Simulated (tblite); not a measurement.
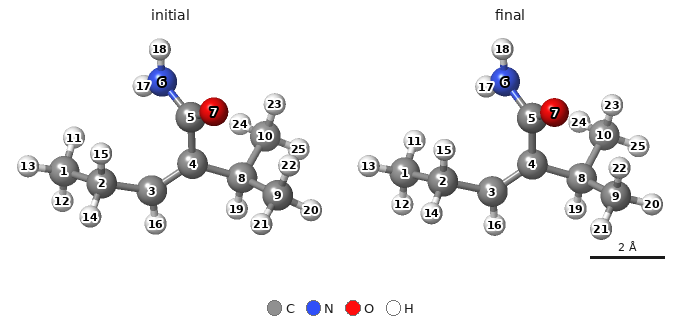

The structure of C8H15NO before (left) and after (right) a relaxation, at one scale.

A ball-and-stick model, seen face on.

Method: GFN2-xTB geometry optimisation, gas phase in tblite. 

### What changed between the two?

The energy falls by 0.097 eV in 80 geometry steps. The atom that moves furthest after the best rigid fit is H22 (0.28 Å). By element the largest moves are H 0.28 Å, N 0.09 Å, C 0.06 Å, O 0.03 Å. Some distances before and after: C3–C4 1.348 → 1.328 Å, C10–H23 1.104 → 1.088 Å, C2–H15 1.105 → 1.090 Å, C5–O7 1.221 → 1.211 Å. Among the angles between lasting bonds that change: C9–C8–H19 106.1° → 108.9°, C4–C8–C10 113.1° → 110.6°, C4–C8–C9 112.3° → 109.8°.
